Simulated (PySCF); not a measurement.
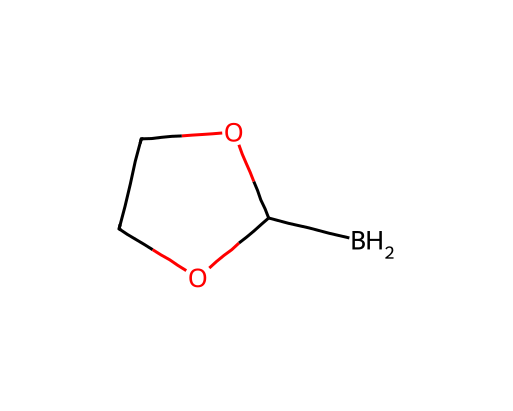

A structural formula.

Question: Write the SMILES.

Answer: BC1OCCO1

Question: Give the formula, hydrogens included.

Answer: C3H7BO2.

More results for the same structure follow; atom numbers are the same in all pictures, views and colours differ. Computed geometry: PBE0-D3(BJ)/def2-SVP optimisation. No frequency run is at hand to confirm it as a minimum.

Levels of theory compared

No frequency run is at hand to confirm it as a minimum. Program: PySCF 2.14.0.

At this fixed geometry, give HOMO energy (eV), dipole (D), HOMO–LUMO gap (eV) at these levels: BHandHLYP/pcSseg-1; PBE0/6-311+G(2d,p); PBE0/6-31G; PBE0/IGLO-III; PBE0/STO-3G; PBE0/aug-cc-pVDZ; PBE0/def2-SVP; PBE0/pcSseg-0; PBE0/pcSseg-1; PBE0/pcSseg-2; mPW1PW91/pcSseg-1; ωB97X-D/pcSseg-1.

```csv
level,HOMO energy (eV),dipole (D),HOMO–LUMO gap (eV)
BHandHLYP/pcSseg-1,−8.91,1.83,8.38
"PBE0/6-311+G(2d,p)",−7.51,1.75,5.85
PBE0/6-31G,−7.27,2.09,5.90
PBE0/IGLO-III,−7.49,1.71,5.84
PBE0/STO-3G,−4.18,1.43,5.48
PBE0/aug-cc-pVDZ,−7.48,1.70,5.82
PBE0/def2-SVP,−7.35,1.81,5.83
PBE0/pcSseg-0,−7.34,2.20,5.70
PBE0/pcSseg-1,−7.44,1.81,5.83
PBE0/pcSseg-2,−7.51,1.74,5.86
mPW1PW91/pcSseg-1,−7.48,1.81,5.90
ωB97X-D/pcSseg-1,−9.35,1.81,9.72
```

Charges

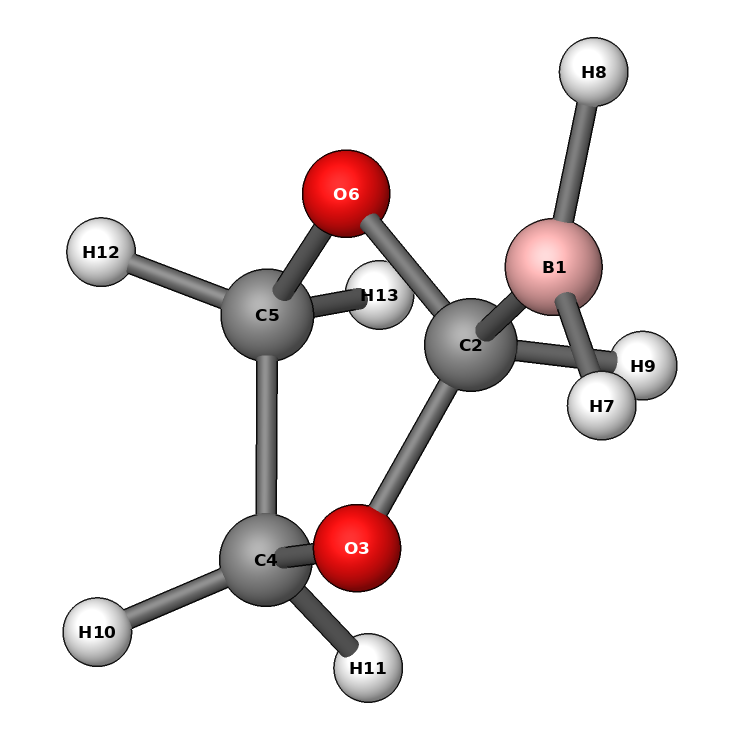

The questions are on Mulliken charges. No frequency run is at hand to confirm it as a minimum. Properties computed with PBE0/pcSseg-0, gas phase (PySCF 2.14.0).

List the Mulliken charges.

| atom | value (e) |
| --- | --- |
| B1 | 0.27 |
| C2 | 0.10 |
| O3 | −0.67 |
| C4 | −0.14 |
| C5 | −0.16 |
| O6 | −0.67 |
| H7 | 0.03 |
| H8 | 0.03 |
| H9 | 0.23 |
| H10 | 0.25 |
| H11 | 0.24 |
| H12 | 0.26 |
| H13 | 0.24 |

Quadrupole coupling

No frequency run is at hand to confirm it as a minimum. Electric field gradients from the ground-state density, PBE0/def2-TZVP (PySCF 2.14.0), non-relativistic apart from any core potentials.

Give the largest field-gradient component, the quadrupole coupling constant and the asymmetry for 11B at B1 (Q = 40.59 mb), 17O at O3 (Q = −25.6 mb), 2H at H7 (Q = 2.86 mb), 2H at H8 (Q = 2.86 mb).

| atom | V_zz (a.u.) | e²qQ/h (MHz) | η |
| --- | --- | --- | --- |
| B1 | 0.637 | 6.07 | 0.00 |
| O3 | −1.915 | 11.52 | 0.95 |
| H7 | 0.192 | 0.129 | 0.15 |
| H8 | 0.192 | 0.129 | 0.15 |

Mulliken values depend strongly on the basis set and can even reverse the polarity of a bond.

Time and hardware: 14 timed runs behind this (inputs of 13 atoms) took 5.4 to 89 s of wall time each (median 22 s), on one thread of Arm Neoverse N1. Of these: PBE0/STO-3G NMR shielding, 5.4 s; PBE0/def2-SVP NMR shielding, 17 s; mPW1PW91/pcSseg-1 NMR shielding, 19 s; PBE0/6-311+G(2d,p) NMR shielding, 39 s; PBE0/def2-TZVP NMR shielding, 49 s; PBE0/pcSseg-2 NMR shielding, 89 s. The times give a sense of scale, and aren't a controlled comparison. The hosts were shared with other jobs, which can slow a run.
